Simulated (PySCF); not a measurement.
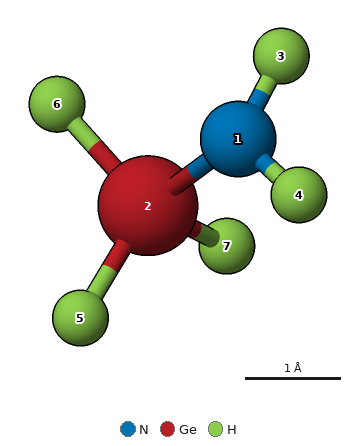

**Figure 1.** The structure as given in the input (ball-and-stick view, seen at a tilt; atoms are numbered from 1 in the order of the input). Sticks mark near contacts. Bond lengths as drawn: Ge–H 1.48 to 1.50 Å, Ge–N 1.84 Å and H–N 0.99 to 1.01 Å.

**Geometry relaxation, with input and output: GeNH5**

- system: GeNH5, SMILES [NH2][GeH3]
- method: PBE0-D3(BJ)/def2-SVP geometry optimisation, gas phase (PySCF 2.14.0)

The input
```
{"job": {"xc": "PBE0", "basis": "def2-SVP", "d3": "d3bj", "grid": 1, "shake": 0.01, "kind": "geom"}, "charge": 0, "multiplicity": 1}
N      1.106620    -0.144230     0.230890
Ge    -0.694720     0.118700    -0.005860
H      1.679800     0.466370    -0.329130
H      1.458390    -1.066670     0.166340
H     -1.359670    -0.748750     0.999290
H     -0.948150     1.572220     0.259980
H     -1.208320    -0.226740    -1.371430
```

The first line tells a small driver script what to run in PySCF; the rest is the geometry in Å.

Launch command:
```bash
OMP_NUM_THREADS=1 python <driver script> task.json out
```

Log
```
step   0  E = -2134.12015649  max force = 0.023988
step   1  E = -2134.12320366  max force = 0.005392
step   2  E = -2134.12348918  max force = 0.001066
step   3  E = -2134.12349500  max force = 0.000346
optimisation converged
```

Trajectory as extended XYZ (Å, eV, eV/Å), 4 frames, from step=0 to step=3
```
7
Properties=species:S:1:pos:R:3:forces:R:3 step=0 energy=-58072.36739
N     1.1066   -0.1442    0.2309   -0.5436   1.1782   0.2675
Ge   -0.6947    0.1187   -0.0059    0.9383  -0.0796   0.0677
H     1.6798    0.4664   -0.3291    0.2861   0.2024  -0.1988
H     1.4584   -1.0667    0.1663    0.3292  -1.2335  -0.1182
H    -1.3597   -0.7488    0.9993   -0.5475  -0.5712   0.6966
H    -0.9482    1.5722    0.2600   -0.1349   0.7062   0.1362
H    -1.2083   -0.2267   -1.3714   -0.3276  -0.2024  -0.8510
7
Properties=species:S:1:pos:R:3:forces:R:3 step=1 energy=-58072.45031
N     0.9346   -0.1659    0.2759    0.1021  -0.2682   0.0024
Ge   -0.8785    0.0119    0.0393   -0.2354   0.0332  -0.0872
H     1.5001    0.4407   -0.3135   -0.0398  -0.0262   0.0075
H     1.2872   -1.1214    0.1847   -0.0978   0.2479   0.0038
H    -1.5833   -0.8985    1.0828    0.1450   0.1405  -0.1696
H    -1.2035    1.5036    0.3072    0.0130  -0.1842  -0.0343
H    -1.4123   -0.3626   -1.3889    0.1129   0.0571   0.2773
7
Properties=species:S:1:pos:R:3:forces:R:3 step=2 energy=-58072.45808
N     0.9321   -0.1687    0.2782    0.0488  -0.0208   0.0219
Ge   -0.8785    0.0171    0.0389   -0.0548   0.0090  -0.0238
H     1.4958    0.4349   -0.3145    0.0029   0.0002  -0.0087
H     1.2765   -1.1207    0.1807   -0.0156   0.0142  -0.0079
H    -1.5682   -0.8906    1.0720    0.0071  -0.0017   0.0061
H    -1.2122    1.4955    0.3047   -0.0017  -0.0011   0.0020
H    -1.4013   -0.3597   -1.3725    0.0134   0.0003   0.0105
7
Properties=species:S:1:pos:R:3:forces:R:3 step=3 energy=-58072.45824
N     0.9329   -0.1688    0.2788    0.0122   0.0113   0.0178
Ge   -0.8793    0.0184    0.0394   -0.0106   0.0004  -0.0064
H     1.4963    0.4336   -0.3157    0.0002  -0.0012  -0.0067
H     1.2738   -1.1212    0.1781   -0.0048  -0.0085  -0.0082
H    -1.5662   -0.8904    1.0731    0.0013  -0.0011   0.0049
H    -1.2146    1.4962    0.3053    0.0001   0.0005   0.0021
H    -1.3986   -0.3599   -1.3717    0.0018  -0.0013  -0.0035
```

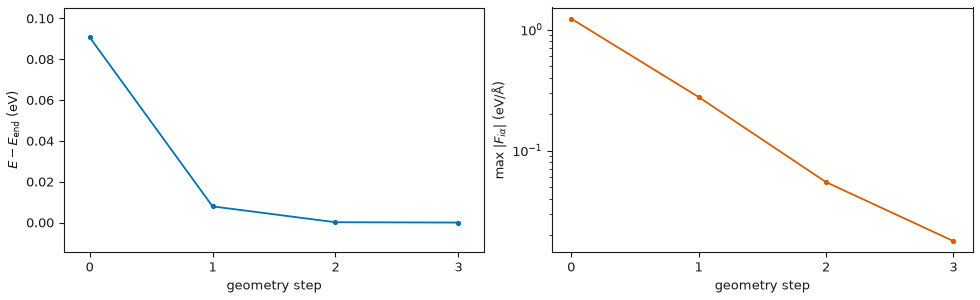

**Figure 2.** Progress of the relaxation, step by step (steps are counted from 0).

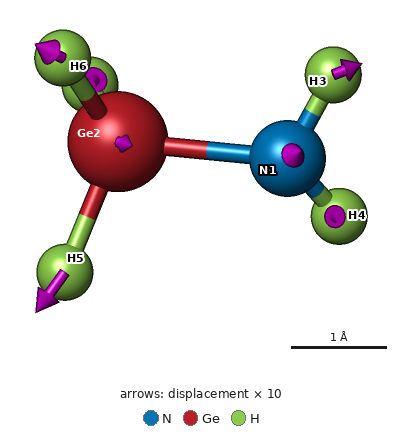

**Figure 3.** The starting structure with the displacements as pink arrows, magnified 10 times (ball-and-stick view, seen at a tilt). The two geometries are laid on each other by the best rigid fit. The energy falls by 0.091 eV in 3 geometry steps. Largest force component: 1.2 eV/Å at the start, 0.018 eV/Å at the end. The largest move after the best rigid fit is that of H5, 0.054 Å. Largest moves by element: H 0.054 Å, N 0.036 Å, Ge 0.020 Å. Distances before and after: Ge2–H5 1.485 → 1.538 Å, Ge2–H7 1.499 → 1.550 Å, Ge2–H6 1.499 → 1.538 Å, N1–H4 0.989 → 1.017 Å. Among the angles that change: Ge2–N1–H4 118.3° → 114.4°. (Atoms are counted from 1 in the order of the input.)

Summary

| quantity | value |
| --- | --- |
| outcome | converged |
| total energy | −2134.123495 hartree |
| dipole moment | 1.23 D |
| point group | Cs |
| hardware | 1 CPU thread, shared host |
| wall time | 5.9 s |
| peak memory | 0.31 GiB |

Hardware used: one thread of Arm Neoverse V1. The machine was shared with other jobs.
